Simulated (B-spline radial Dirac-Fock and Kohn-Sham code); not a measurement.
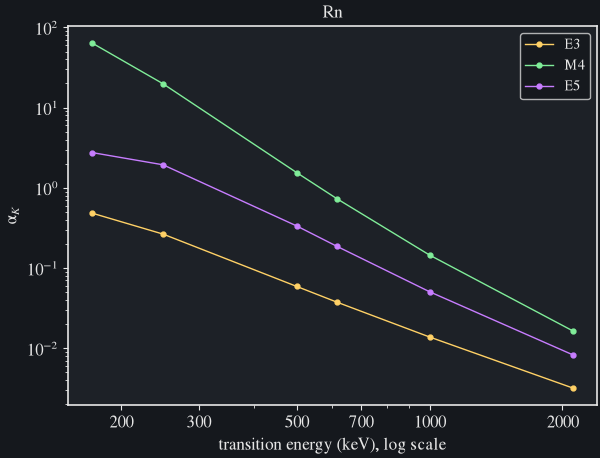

Figure. K-shell internal conversion coefficients against transition energy, at the marked points and joined by straight lines (also across edges). System: radon (Z = 86). The calculation used a Dirac–Hartree–Slater potential of the neutral atom, no hole, surface-current nucleus (a radial B-spline solver).

E3 goes from 0.484 at 172 keV to 0.00320 at 2110 keV; M4 goes from 63.9 at 172 keV to 0.0165 at 2110 keV; E5 goes from 2.75 at 172 keV to 0.00830 at 2110 keV.
